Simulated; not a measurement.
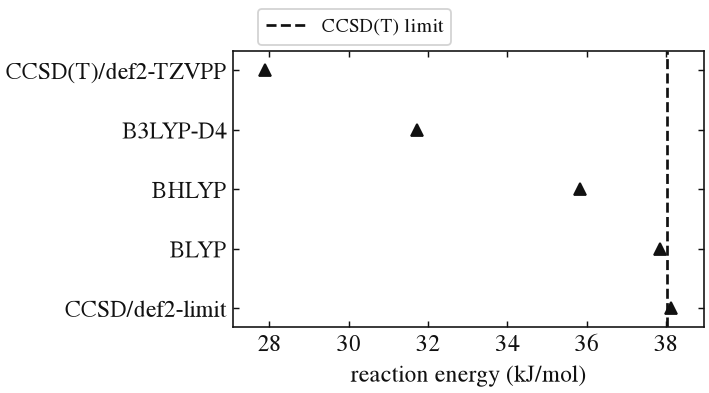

Electronic reaction energy of C₂H₇ISi (C[SiH](C)I) + GaNH₄ ([NH2][GaH2]) → C₂H₁₀GaNSi (C[SiH](C)[NH][GaH2]) + HI (I) (SMILES in brackets) at several levels (functionals in def2-TZVPP unless a basis is named), isolated molecules at PBE0-D4 triple-zeta geometries, minima by their frequencies, no zero-point or thermal terms. The line is frozen-core CCSD(T) at the basis limit (MP2 extrapolated from triple and quadruple zeta, plus CCSD(T) less MP2 in a smaller set). No dispersion term is added to BHLYP and BLYP. The distance of CCSD(T)/def2-TZVPP to the limit includes basis error. Core potentials past Kr. The limit lies 10.1 kJ/mol from CCSD(T)/def2-TZVPP, so the line itself is uncertain by a part of that.

> Which level comes closest to the line (CCSD(T) limit), and which misses most?

Closest CCSD/def2-limit (38.1 kJ/mol) and BLYP (37.9 kJ/mol), against 38.0 kJ/mol; farthest CCSD(T)/def2-TZVPP (27.9 kJ/mol).

> What do zero-point energy and temperature add?

Zero-point change −11.5 kJ/mol; at 298.15 K and 1 bar the CCSD(T) limit plus thermal terms gives an enthalpy of reaction of 28.2 and a free energy of 32.0 kJ/mol (harmonic PBE0-D4 modes, ideal gas).

Caveats: no scalar relativity up to krypton; outer-core shells are correlated without core-valence functions, which makes the correlated values less sure; spin-orbit coupling is left out, and with I it can shift these values; one conformer of each flexible molecule.
